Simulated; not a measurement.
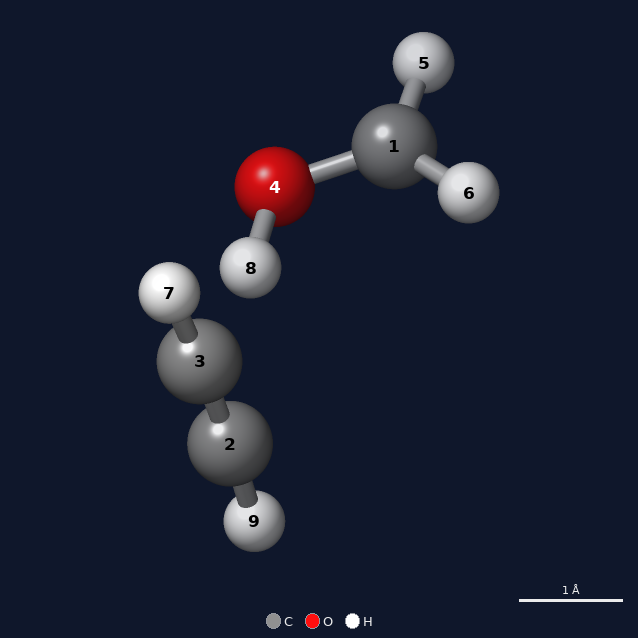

Atoms carry their numbers in the input. State: charge +1, singlet. The computed structure is the end point of a PBE0-D4/def2-TZVP optimisation. No frequency run is at hand to confirm it as a minimum.

### What is the geometry at C2?

C2 has 2 neighbours (C3 at 1.20, H9 at 1.07 Å); the arrangement is linear.

### What is the geometry at O4?

O4 has 2 neighbours (C1 at 1.23, H8 at 1.05 Å); the arrangement is bent.

### Describe the coordination of atom 1.

C1 has 3 neighbours (O4 at 1.23, H5 at 1.09, H6 at 1.09 Å); the arrangement is trigonal planar.

Timing: the PBE0-D4/def2-TZVP run behind this (9 atoms in its input) needed 18 s of wall time on 2 threads of Arm Neoverse V2. The host was shared, and the program was a development build.
